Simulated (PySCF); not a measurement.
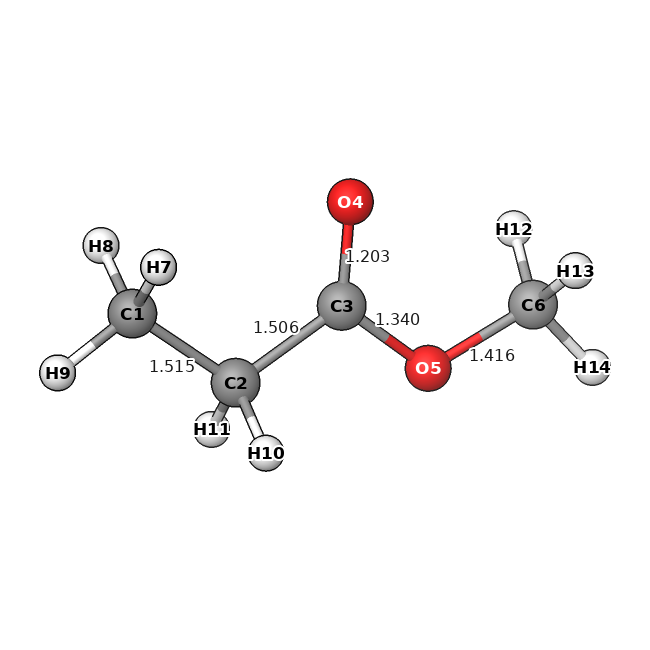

The numbers beside the sticks are distances in Å. Sticks don't show bond order. Computed geometry: PBE0-D3(BJ)/def2-SVP optimisation. No frequency run is at hand to confirm it as a minimum.

Q: Which of the marked bonds are single, double, triple or aromatic?

A: C1–C2 single; C2–C3 single; C3–O4 double; C3–O5 single; O5–C6 single.

Q: Write the SMILES.

A: CCC(=O)OC

Time and hardware: the PBE0-D3(BJ)/def2-SVP geometry optimisation behind this (14 atoms in its input) took 52 s on one thread (processor not recorded).
